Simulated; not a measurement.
# Ta2S3: a trial structure relaxed

Aim: relax Ta2S3 from this start, random cell with space group Amm2 (No. 38), and see where it ends.

Program: an electronic-structure code. Level of theory: DFT PBE, scalar-relativistic, plane waves, PAW. These are calculated values, not measurements.

## Step 1: The system as given

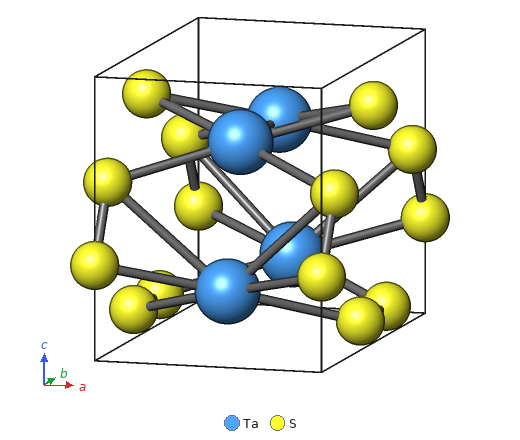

The starting structure, seen slightly off an axis (tantalum blue, sulfur yellow). Atoms on the faces are drawn again on the opposite ones. The cell drawn here is the conventional one.

Coordinates:

```
CELL_PARAMETERS angstrom
4.73678 0.00000 0.00000
0.00000 3.62403 2.88306
0.00000 -3.62403 2.88306
ATOMIC_POSITIONS crystal
Ta 0.50000 0.41333 0.03827
Ta 0.50000 0.03827 0.41333
S 0.00000 0.47764 0.72764
S 0.00000 0.72764 0.47764
S 0.00000 0.33598 0.33598
```

## Step 2: Rough relaxation on the coarse mesh

input.yaml

```yaml
crystal:
  lattice:
    - [4.7367839865, 0.0, 0.0]
    - [0.0, 3.6240345263, 2.8830582219]
    - [0.0, -3.6240345263, 2.8830582219]
  atoms:
    - { symbol: Ta, position: [0.5, 0.4133321254, 0.0382742443] }
    - { symbol: Ta, position: [0.5, 0.0382742443, 0.4133321254] }
    - { symbol: S, position: [0.0, 0.4776441106, 0.7276441106] }
    - { symbol: S, position: [0.0, 0.7276441106, 0.4776441106] }
    - { symbol: S, position: [0.0, 0.3359844185, 0.3359844185] }
basis:
  ecutwfc: 420
kpoints:
  mp_grid: { grid: [4, 4, 4] }
hamiltonian:
  xc: pbe
scf:
  occupations: { method: gaussian, width: 0.1 }
  lower_state_search: "off"
output:
  forces: true
  stress: true
  eigenvalues: true
relax:
  adjacent_minimum: "off"
  f_tol: 0.04
  max_steps: 70
  cell: { stress_tol: 0.4 }
```

Run with:

```
dft run input.yaml --threads 1 --pin off --max-ram 2560MiB --backend cpu --events-out ev --progress --plain --runs-dir out
```

The program printed:

```text
Warning: RAYON_NUM_THREADS=1 ignored (pool sized by the plan → 1); use --threads N
Engine: dft, aarch64-unknown-linux-gnu
Pseudopotentials: kind: paw
Pseudopotential: Ta, paw, valence charge 13, recommended cutoff 420 eV (normal), Ta.paw
Pseudopotential: S, paw, valence charge 6, recommended cutoff 420 eV (normal), S.paw
Functional definition: PBE
  parameter kappa = 0.804
  parameter beta = 0.06672455060314922
  exchange = pbe_x(kappa = kappa, mu = beta*pi^2/3)
  correlation = pbe_c(beta = beta)
Crystal: 5 atoms, lattice volume = 98.983 Å³
Basis set: ecut = 420 eV, 1947 PW (Γ), exchange–correlation on 64×64×64 points (8 copies of the dense FFT grid, shifted against one another)
Bands: 27, of which v1, the nominal top of the filled ones, is band 22 counted from 1 (21 counted from 0)
Symmetry: 4 space group operations
Space group: Amm2 (ITA 38), of the structure as read, at distance tolerance 4.6e-5 Å
k-points: 21 of 64 (time reversal used)
Non-local potential: Ta, projectors of the file, l = 0: 3, l = 1: 2, l = 2: 2, l = 3: 1
Non-local potential: S, projectors of the file, l = 0: 2, l = 1: 2, l = 2: 2
PAW form: soft (Blöchl's): semilocal exchange-correlation on the pseudo side does not see the compensation charge
PAW one-centre angular grid: Ta, 590 points (default); XC on 64 Gauss nodes
PAW one-centre angular grid: S, 110 points (default); XC on 64 Gauss nodes
Initial density: superposition of atomic densities (neutral atoms: chi_scale 0, normalization atom), corrected by the library's trained network
Initial wavefunctions: pseudopotential atomic-orbital guess
Functional: x = pbe(κ = 0.804, μ = 0.2195149727645171), c = pbe(β = 0.06672455060314922)
SCF iter   1: F=—  HF=-22560.786207 eV  |F-HF|=—  |Δ(HF+E_count)|=         —  Δρ=7.67e-3  dr2=4.60e-2  ethr=1.77e-3  ⟨swp⟩=6.5  Hψ=2870  notcnv=0
preconditioner: auto → Kerker (q_TF=auto, 2.383 Å⁻¹)  [metal: Δε(μ)=0.027 eV  Ē_g=7.035 eV  σ=0.100 eV  W_gap=0.15  n_scr=22 (ndim 8)  ℏωp=19.0 eV  f_vac=0.002  D(μ)=5.82/eV (n_scr^D=64)]
SCF iter   2: F=—  HF=-22560.771567 eV  |F-HF|=—  |Δ(HF+E_count)|=   1.46e-2  Δρ=4.66e-3  dr2=2.11e-2  ethr=1.05e-4  ⟨swp⟩=1.4  Hψ=772  notcnv=0
SCF iter   3: F=—  HF=-22560.772737 eV  |F-HF|=—  |Δ(HF+E_count)|=   1.17e-3  Δρ=9.15e-4  dr2=1.54e-3  ethr=4.79e-5  ⟨swp⟩=2.1  Hψ=772  notcnv=0
SCF iter   4: F=—  HF=-22560.772555 eV  |F-HF|=—  |Δ(HF+E_count)|=   1.82e-4  Δρ=4.72e-4  dr2=3.69e-4  ethr=3.50e-6  ⟨swp⟩=2.2  Hψ=781  notcnv=0
SCF iter   5: F=—  HF=-22560.772525 eV  |F-HF|=—  |Δ(HF+E_count)|=   3.01e-5  Δρ=9.18e-5  dr2=1.23e-5  ethr=8.39e-7  ⟨swp⟩=2.0  Hψ=824  notcnv=0
SCF iter   6: F=—  HF=-22560.772617 eV  |F-HF|=—  |Δ(HF+E_count)|=   9.11e-5  Δρ=3.48e-5  dr2=2.51e-6  ethr=2.80e-8  ⟨swp⟩=2.2  Hψ=814  notcnv=0
SCF iter   7: F=—  HF=-22560.772616 eV  |F-HF|=—  |Δ(HF+E_count)|=   4.23e-8  Δρ=8.30e-6  dr2=1.45e-7  ethr=5.71e-9  ⟨swp⟩=2.2  Hψ=801  notcnv=0
SCF iter   8: F=-22560.772616 eV  HF=-22560.772616 eV  |F-HF|=4.77e-10  |Δ(HF+E_count)|=   3.27e-8  Δρ=2.16e-6  dr2=8.39e-9  ethr=2.27e-10  ⟨swp⟩=4.7  Hψ=2074  notcnv=0
the search or the solves at the SCF's close seem to have found levels that the self-consistency loop had missed (the run counts 1). By its estimate they hold under 1e-12 electrons; where the run keeps them, the occupations were computed again with them
SCF 1 converged in 8 iterations: F = -22560.772616 eV  dr2 = 8.39e-9
relax step   1: F+E_penalty+E_count = -22560.77261650 eV  Δ(F+E_penalty+E_count) = +0.000e0 eV  max|allowed force component| = 1.776e1 eV/Å  Δτ_max = 0.0000 Å  P = +17.595 GPa  Ω = 98.983 Å³  (8 SCF iters, dr2 threshold 1.00e-7 eV, accepted)
Crystal: 5 atoms, lattice volume = 89.401 Å³
Basis set: ecut = 420 eV, 1745 PW (Γ), exchange–correlation on 64×64×64 points (8 copies of the dense FFT grid, shifted against one another)
Initial density: handed on by an earlier stage of this run
Initial wavefunctions: those handed on with the density
iter 1 solved again at ethr=1.08e-3 eV; its pass at ethr=3.10e-3 eV (dr2=4.76e-1 eV) is discarded
SCF iter   1: F=—  HF=-22566.183391 eV  |F-HF|=—  |Δ(HF+E_count)|=         —  Δρ=2.10e-2  dr2=4.74e-1  ethr=1.08e-3  ⟨swp⟩=1.0  Hψ=3657  notcnv=0
preconditioner: auto → Kerker (q_TF=auto, 2.424 Å⁻¹)  [metal: Δε(μ)=0.062 eV  Ē_g=8.088 eV  σ=0.100 eV  W_gap=0.33  n_scr=22 (ndim 8)  ℏωp=20.8 eV  f_vac=0.000  D(μ)=2.69/eV (n_scr^D=22)]
SCF iter   2: F=—  HF=-22566.100703 eV  |F-HF|=—  |Δ(HF+E_count)|=   8.27e-2  Δρ=1.17e-2  dr2=1.53e-1  ethr=1.08e-3  ⟨swp⟩=1.6  Hψ=581  notcnv=0
SCF iter   3: F=—  HF=-22566.063171 eV  |F-HF|=—  |Δ(HF+E_count)|=   3.75e-2  Δρ=1.40e-3  dr2=2.31e-3  ethr=3.47e-4  ⟨swp⟩=2.3  Hψ=980  notcnv=0
SCF iter   4: F=—  HF=-22566.062910 eV  |F-HF|=—  |Δ(HF+E_count)|=   2.61e-4  Δρ=3.60e-4  dr2=2.09e-4  ethr=5.26e-6  ⟨swp⟩=2.0  Hψ=900  notcnv=0  defer=1
SCF iter   5: F=—  HF=-22566.062984 eV  |F-HF|=—  |Δ(HF+E_count)|=   7.41e-5  Δρ=1.19e-4  dr2=1.76e-5  ethr=4.75e-7  ⟨swp⟩=2.2  Hψ=835  notcnv=0  defer=1
SCF iter   6: F=—  HF=-22566.062991 eV  |F-HF|=—  |Δ(HF+E_count)|=   7.43e-6  Δρ=2.65e-5  dr2=1.01e-6  ethr=4.01e-8  ⟨swp⟩=2.0  Hψ=782  notcnv=0  defer=1
SCF iter   7: F=-22566.062992 eV  HF=-22566.062992 eV  |F-HF|=5.09e-9  |Δ(HF+E_count)|=   5.12e-7  Δρ=7.37e-6  dr2=9.28e-8  ethr=1.14e-9  ⟨swp⟩=7.0  Hψ=2400  notcnv=0
SCF 2 converged in 7 iterations: F = -22566.062992 eV  dr2 = 9.28e-8
relax step   2: F+E_penalty+E_count = -22566.06299191 eV  Δ(F+E_penalty+E_count) = -5.290e0 eV  max|allowed force component| = 7.620e0 eV/Å  Δτ_max = 0.1896 Å  P = +8.334 GPa  Ω = 89.401 Å³  energy of the carried Pulay correction = +1.975e-3 eV  (7 SCF iters, dr2 threshold 5.00e-7 eV, accepted)
Crystal: 5 atoms, lattice volume = 86.592 Å³
Basis set: ecut = 420 eV, 1701 PW (Γ), exchange–correlation on 64×64×64 points (8 copies of the dense FFT grid, shifted against one another)
iter 1 solved again at ethr=7.33e-4 eV; its pass at ethr=3.10e-3 eV (dr2=3.22e-1 eV) is discarded
SCF iter   1: F=—  HF=-22567.864045 eV  |F-HF|=—  |Δ(HF+E_count)|=         —  Δρ=1.55e-2  dr2=3.30e-1  ethr=7.33e-4  ⟨swp⟩=1.0  Hψ=3806  notcnv=0
preconditioner: auto → Kerker (q_TF=auto, 2.437 Å⁻¹)  [metal: Δε(μ)=0.101 eV  Ē_g=8.072 eV  σ=0.100 eV  W_gap=0.48  n_scr=22 (ndim 8)  ℏωp=21.1 eV  f_vac=0.000  D(μ)=2.33/eV (n_scr^D=16)]
SCF iter   2: F=—  HF=-22567.807553 eV  |F-HF|=—  |Δ(HF+E_count)|=   5.65e-2  Δρ=8.51e-3  dr2=9.98e-2  ethr=7.33e-4  ⟨swp⟩=1.0  Hψ=568  notcnv=0
preconditioner: auto → Resta (q_TF=auto, 2.437 Å⁻¹)  ε∞=7.9  [insulator: Δε(μ)=0.133 eV  Ē_g=8.041 eV  σ=0.100 eV  W_gap=0.58  n_scr=22 (ndim 8)  ℏωp=21.1 eV  f_vac=0.000  D(μ)=2.41/eV (n_scr^D=18)  ε∞_Penn≈7.9]
SCF iter   3: F=—  HF=-22567.782928 eV  |F-HF|=—  |Δ(HF+E_count)|=   2.46e-2  Δρ=1.13e-3  dr2=1.58e-3  ethr=2.27e-4  ⟨swp⟩=2.1  Hψ=745  notcnv=0
SCF iter   4: F=—  HF=-22567.782825 eV  |F-HF|=—  |Δ(HF+E_count)|=   1.04e-4  Δρ=2.86e-4  dr2=1.02e-4  ethr=3.59e-6  ⟨swp⟩=2.3  Hψ=1008  notcnv=0  defer=1
SCF iter   5: F=—  HF=-22567.782887 eV  |F-HF|=—  |Δ(HF+E_count)|=   6.24e-5  Δρ=6.19e-5  dr2=4.80e-6  ethr=2.32e-7  ⟨swp⟩=2.3  Hψ=780  notcnv=0  defer=1
SCF iter   6: F=-22567.782888 eV  HF=-22567.782888 eV  |F-HF|=7.14e-8  |Δ(HF+E_count)|=   1.28e-6  Δρ=1.27e-5  dr2=1.54e-7  ethr=1.14e-9  ⟨swp⟩=8.3  Hψ=2795  notcnv=0
the search or the solves at the SCF's close seem to have found levels that the self-consistency loop had missed (the run counts 1). By its estimate they hold under 1e-12 electrons; where the run keeps them, the occupations were computed again with them
SCF 3 converged in 6 iterations: F = -22567.782888 eV  dr2 = 1.54e-7
relax step   3: F+E_penalty+E_count = -22567.78288848 eV  Δ(F+E_penalty+E_count) = -1.720e0 eV  max|allowed force component| = 4.477e0 eV/Å  Δτ_max = 0.1020 Å  P = +9.910 GPa  Ω = 86.592 Å³  energy of the carried Pulay correction = +2.593e-3 eV  (6 SCF iters, dr2 threshold 5.00e-7 eV, accepted)
[... from here on, the SCF cycles and remarks between the steps are left out ...]
relax step   4: F+E_penalty+E_count = -22569.07140642 eV  Δ(F+E_penalty+E_count) = -1.289e0 eV  max|allowed force component| = 2.424e0 eV/Å  Δτ_max = 0.1994 Å  P = +5.219 GPa  Ω = 90.895 Å³  energy of the carried Pulay correction = +1.654e-3 eV  (7 SCF iters, dr2 threshold 5.00e-7 eV, accepted)
relax step   5: F+E_penalty+E_count = -22569.95575593 eV  Δ(F+E_penalty+E_count) = -8.843e-1 eV  max|allowed force component| = 1.475e0 eV/Å  Δτ_max = 0.1226 Å  P = +1.522 GPa  Ω = 93.265 Å³  energy of the carried Pulay correction = +1.155e-3 eV  (7 SCF iters, dr2 threshold 5.00e-7 eV, accepted)
relax step   6: F+E_penalty+E_count = -22570.85756687 eV  Δ(F+E_penalty+E_count) = -9.018e-1 eV  max|allowed force component| = 9.090e-1 eV/Å  Δτ_max = 0.1413 Å  P = +0.780 GPa  Ω = 92.830 Å³  energy of the carried Pulay correction = +1.245e-3 eV  (7 SCF iters, dr2 threshold 5.00e-7 eV, accepted)
relax step   7: F+E_penalty+E_count = -22572.32016409 eV  Δ(F+E_penalty+E_count) = -1.463e0 eV  max|allowed force component| = 1.592e0 eV/Å  Δτ_max = 0.1377 Å  P = -0.620 GPa  Ω = 90.818 Å³  energy of the carried Pulay correction = +1.670e-3 eV  (7 SCF iters, dr2 threshold 5.00e-7 eV, accepted)
relax step   8: F+E_penalty+E_count = -22573.82098333 eV  Δ(F+E_penalty+E_count) = -1.501e0 eV  max|allowed force component| = 1.139e0 eV/Å  Δτ_max = 0.1415 Å  P = +2.824 GPa  Ω = 86.707 Å³  energy of the carried Pulay correction = +2.567e-3 eV  (7 SCF iters, dr2 threshold 5.00e-7 eV, accepted)
relax step   9: F+E_penalty+E_count = -22574.09100118 eV  Δ(F+E_penalty+E_count) = -2.700e-1 eV  max|allowed force component| = 1.536e0 eV/Å  Δτ_max = 0.1217 Å  P = +9.324 GPa  Ω = 85.145 Å³  energy of the carried Pulay correction = +2.918e-3 eV  (8 SCF iters, dr2 threshold 5.00e-7 eV, accepted)
relax step  10: F+E_penalty+E_count = -22574.42880765 eV  Δ(F+E_penalty+E_count) = -3.378e-1 eV  max|allowed force component| = 9.733e-2 eV/Å  Δτ_max = 0.0999 Å  P = -1.409 GPa  Ω = 89.380 Å³  energy of the carried Pulay correction = +1.979e-3 eV  (7 SCF iters, dr2 threshold 5.00e-7 eV, accepted)
relax step  11: F+E_penalty+E_count = -22574.42912838 eV  Δ(F+E_penalty+E_count) = -3.207e-4 eV  max|allowed force component| = 2.726e-2 eV/Å  Δτ_max = 0.0245 Å  P = +0.421 GPa  Ω = 87.947 Å³  energy of the carried Pulay correction = +2.292e-3 eV  (6 SCF iters, dr2 threshold 5.00e-7 eV, accepted)
relax step  12: F+E_penalty+E_count = -22574.43712027 eV  Δ(F+E_penalty+E_count) = -7.992e-3 eV  max|allowed force component| = 8.076e-3 eV/Å  Δτ_max = 0.0120 Å  P = +0.155 GPa  Ω = 88.293 Å³  energy of the carried Pulay correction = +2.216e-3 eV  (6 SCF iters, dr2 threshold 5.00e-7 eV, accepted)
relax step  13: F+E_penalty+E_count = -22574.50272353 eV  Δ(F+E_penalty+E_count) = -6.560e-2 eV  max|allowed force component| = 8.545e-3 eV/Å  Δτ_max = 0.0000 Å  P = +0.925 GPa  Ω = 88.293 Å³  stress off target by 2.41e0 GPa  SCF on the basis re-selected at this cell (its energy is not comparable with the rows above)  (6 SCF iters)
relax step  14: F+E_penalty+E_count = -22574.51542490 eV  Δ(F+E_penalty+E_count) = -1.270e-2 eV  max|allowed force component| = 2.759e-2 eV/Å  Δτ_max = 0.0087 Å  P = -0.039 GPa  Ω = 89.168 Å³  energy of the carried Pulay correction = -1.665e-4 eV  (6 SCF iters, dr2 threshold 5.00e-7 eV, accepted)
iter 1 solved again at ethr=3.67e-8 eV; its pass at ethr=3.10e-3 eV (dr2=1.61e-5 eV) is discarded
SCF iter   1: F=—  HF=-22574.515470 eV  |F-HF|=—  |Δ(HF+E_count)|=         —  Δρ=1.18e-4  dr2=3.60e-7  ethr=3.67e-8  ⟨swp⟩=4.0  Hψ=4494  notcnv=0
preconditioner: auto → Kerker (q_TF=auto, 2.425 Å⁻¹)  [metal: Δε(μ)=0.061 eV  Ē_g=7.940 eV  σ=0.100 eV  W_gap=0.33  n_scr=26 (ndim 8)  ℏωp=20.8 eV  f_vac=0.008  D(μ)=5.09/eV (n_scr^D=44)]
SCF iter   2: F=—  HF=-22574.515607 eV  |F-HF|=—  |Δ(HF+E_count)|=   1.37e-4  Δρ=6.01e-5  dr2=1.17e-7  ethr=8.19e-10  ⟨swp⟩=2.0  Hψ=751  notcnv=0
SCF iter   3: F=—  HF=-22574.515635 eV  |F-HF|=—  |Δ(HF+E_count)|=   2.87e-5  Δρ=2.32e-6  dr2=1.04e-8  ethr=2.67e-10  ⟨swp⟩=2.2  Hψ=813  notcnv=0
iter 4 did not close the SCF: its close was put off for the readings that it lacked (scf_convergence_deferred on its scf_iter line)
SCF iter   4: F=-22574.515635 eV  HF=-22574.515635 eV  |F-HF|=1.16e-9  |Δ(HF+E_count)|=   1.64e-8  Δρ=9.14e-7  dr2=1.59e-9  ethr=2.36e-11  ⟨swp⟩=2.0  Hψ=814  notcnv=0
iter 5 did not close the SCF: its close was put off for the readings that it lacked (scf_convergence_deferred on its scf_iter line)
SCF iter   5: F=-22574.515635 eV  HF=-22574.515635 eV  |F-HF|=1.46e-11  |Δ(HF+E_count)|=   1.57e-9  Δρ=3.41e-7  dr2=1.18e-10  ethr=3.62e-12  ⟨swp⟩=2.0  Hψ=838  notcnv=0
SCF iter   6: F=-22574.515635 eV  HF=-22574.515635 eV  |F-HF|=0.00e0  |Δ(HF+E_count)|=  5.09e-11  Δρ=5.89e-8  dr2=6.88e-12  ethr=1.00e-12  ⟨swp⟩=2.3  Hψ=1782  notcnv=0
SCF 15 converged in 6 iterations: F = -22574.515635 eV  dr2 = 6.88e-12
relax step  15: F+E_penalty+E_count = -22574.51563550 eV  Δ(F+E_penalty+E_count) = -2.106e-4 eV  max|allowed force component| = 2.762e-2 eV/Å  Δτ_max = 0.0000 Å  P = -0.037 GPa  Ω = 89.168 Å³  stress off target by 3.44e-1 GPa  SCF on the basis re-selected at this cell (its energy is not comparable with the rows above)  (6 SCF iters)
basis re-selected at this cell: Δ(F+E_penalty+E_count) = -2.106e-4 eV, ΔP = +0.002 GPa vs the last step (what re-selecting the basis moved, of the pressure what is left beyond the Pulay correction that the steps carried, after the strain that the cell walked since its last selection, with what the two solves' SCF thresholds leave and, on support functions, any second-order correction that the steps lacked; it is no measure of the basis error at this ecutwfc). This SCF's stress stands 3.44e-1 GPa from its target on what of the cell is left free (relax.cell.stress_tol is 4.00e-1 GPa) and its largest allowed force component is 2.76e-2 eV/Å (relax.f_tol is 4.00e-2 eV/Å): within both
SCF converged after 6 iterations
Free energy (F): -22574.515635 eV
Harris-Foulkes:  -22574.515635 eV  (|F-HF|=0.00e0)
Internal energy: -22574.490180 eV  (E = F + TS)
E sigma→0 (E₀):  -22574.502908 eV
Entropy (-TS):   -0.025456 eV (-5.091 meV/atom)
Fermi energy:    12.805242 eV
--- Per-component energies (eV) ---
  E_band       = -304.081076
  E_kinetic    = 1057.060968
  E_local      = -2051.595015  (includes V_loc(G=0)·N_el)
  E_nonlocal   = 113.427605
  E_hartree    = 745.638535
  E_xc         = -730.061496
  E_vxc        = -673.066396  (∫ρ·V_xc dr)
  E_paw        = -18594.271542  (= ΣΔE_a)
  E_vpaw       = -241.185659  (= ΣTr[D̂ρ^β])
  E_aug_tail   = 0.000327  (compensation charges beyond the density's cutoff)
  E_ewald      = -3114.689561
  E_smearing   = -0.025456  (= −TS)
  E_closure    = 0.000000  (closes the sum)
  Σ components = -22574.515635   (vs F -22574.515635, Δ=0.00e0)
--- Forces (eV/Å), atoms counted from 1 ---
  atom   1  Ta    -0.00000000     0.00737845     0.00194357
  atom   2  Ta     0.00000000    -0.00737845     0.00194357
  atom   3  S      0.00000000    -0.02636576     0.01186429
  atom   4  S      0.00000000     0.02636576     0.01186429
  atom   5  S     -0.00000000     0.00000000    -0.02761750
  max |Σ_I F_I| component: 1.78e-6 eV/Å
--- Stress (GPa, compression-positive) ---
       -0.326748       0.000000       0.000000
        0.000000       0.344364       0.000000
       -0.000000       0.000000      -0.128353
  P = ⅓ Tr σ = -0.0369 GPa (-0.369 kbar)
--- Band table (eV; the first three rows and the last of 21) ---
  k-point 0: bands = ["-55.8368", "-55.8234", "-22.4464", "-22.4461", "-22.2809", "-22.2789", "-22.2732", "-22.2420", "-2.8291", "-0.6503", "-0.6413", "5.4661", "7.0262", "7.3862", "7.3896", "9.1796", "9.1874", "9.7002", "9.7542", "10.5701", "10.5773", "13.3294", "13.3533", "13.9154", "13.9736", "14.0626", "15.4344"]
  k-point 1: bands = ["-55.8351", "-55.8250", "-22.4532", "-22.4286", "-22.2976", "-22.2743", "-22.2678", "-22.2467", "-2.5451", "-0.9558", "-0.7811", "5.3203", "6.5137", "8.1738", "8.5957", "8.8036", "9.0731", "9.2722", "9.8110", "10.3157", "10.8159", "12.7764", "13.5658", "13.7473", "14.0854", "14.3417", "15.0996"]
  k-point 2: bands = ["-55.8325", "-55.8277", "-22.4596", "-22.4037", "-22.3231", "-22.2669", "-22.2615", "-22.2541", "-1.9472", "-1.6122", "-0.8908", "5.2639", "7.0275", "7.2352", "8.9718", "9.1757", "9.3834", "9.5366", "10.0880", "10.2244", "10.8981", "11.4263", "13.5962", "13.7958", "14.5571", "15.0921", "15.3083"]
  k-point 20: bands = ["-55.8206", "-55.8168", "-22.5709", "-22.5512", "-22.4128", "-22.3614", "-22.2788", "-22.2338", "-0.9961", "-0.5760", "-0.5542", "5.7909", "6.2794", "6.7688", "6.9727", "7.4483", "8.1605", "8.6549", "9.5135", "10.8030", "11.4957", "12.3691", "13.0375", "14.2169", "15.6787", "16.1487", "16.1921"]
--- Relaxed structure (13 steps of the walk, 13 accepted, 2 SCFs on fresh bases) ---
  F+E_penalty+E_count = -22574.51563550 eV   max|allowed force component| = 2.762e-2 eV/Å   (the final SCF, on the basis selected at the relaxed cell)
  cell:  # Å, volume = 89.1677 Å³
    - [3.2166198564869366, -6.9113794706326915e-18, -1.3804976357765365e-33]
    - [-5.2877813084402665e-18, 4.882342980147946, 2.838897487732964]
    - [5.287781308440265e-18, -4.882342980147946, 2.838897487732964]
  atoms:
    - { symbol: Ta, position: [0.49999999999999994, 0.26448565070204233, -0.06850787645723241] }
    - { symbol: Ta, position: [0.49999999999999994, -0.06850787645723241, 0.26448565070204233] }
    - { symbol: S, position: [2.8940932194669816e-18, 0.5990420296452681, 0.917185388238503] }
    - { symbol: S, position: [-2.8940932194669978e-18, 0.917185388238503, 0.5990420296452681] }
    - { symbol: S, position: [4.456077463627927e-33, 0.2806738172714199, 0.2806738172714199] }
```

Wall time 73 s (1 thread of Arm Neoverse V2, shared host); peak memory 0.33 GiB.

Relaxation path:

| step | E - E(step 1) (eV/cell) | largest force component (eV/Å) | pressure (GPa) | volume (Å³) |
| --- | --- | --- | --- | --- |
| 1 | 0.0000 | 17.7650 | 17.60 | 98.98 |
| 2 | -5.2904 | 7.6196 | 8.33 | 89.40 |
| 3 | -7.0103 | 4.4768 | 9.91 | 86.59 |
| 4 | -8.2988 | 2.4243 | 5.22 | 90.90 |
| 5 | -9.1831 | 1.4755 | 1.52 | 93.26 |
| 6 | -10.0850 | 0.9090 | 0.78 | 92.83 |
| 7 | -11.5475 | 1.5918 | -0.62 | 90.82 |
| 8 | -13.0484 | 1.1388 | 2.82 | 86.71 |
| 9 | -13.3184 | 1.5359 | 9.32 | 85.15 |
| 10 | -13.6562 | 0.0973 | -1.41 | 89.38 |
| 11 | -13.6565 | 0.0273 | 0.42 | 87.95 |
| 12 | -13.6645 | 0.0081 | 0.16 | 88.29 |
| 13 | -13.7301 | 0.0085 | 0.93 | 88.29 |
| 14 | -13.7428 | 0.0276 | -0.04 | 89.17 |
| 15 | -13.7430 | 0.0276 | -0.04 | 89.17 |

Step 1 is the start. Steps 13, 15 each repeat the geometry before them on a plane-wave basis chosen anew, so the energy can jump there without any move.

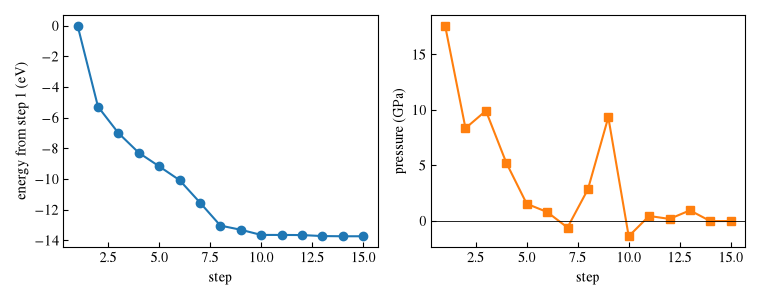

Energy and pressure along the relaxation.

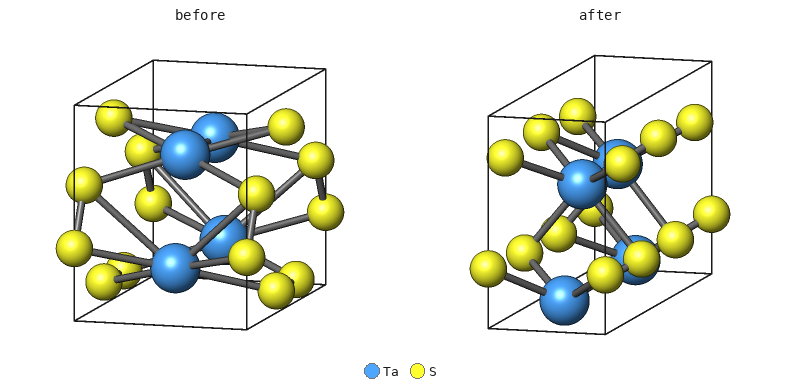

The structure before (left) and after (right) the relaxation, drawn at the same scale.

Lengths and angles in the start's conventional setting:

|  | before | after | change |
| --- | --- | --- | --- |
| a (Å) | 4.737 | 3.217 | -32.1 % |
| b (Å) | 7.248 | 9.765 | +34.7 % |
| c (Å) | 5.766 | 5.678 | -1.5 % |
| volume (Å³/atom) | 19.80 | 17.83 | -9.9 % |
| shortest distance (Å) | 1.785 | 2.511 | +40.7 % |
| space group (0.01 Å) | Amm2 | Amm2 | same |

Forces and stress were held to the start's 4 operations: a distortion of lower symmetry was not tested.

(Part 1 of 2 ends here.)
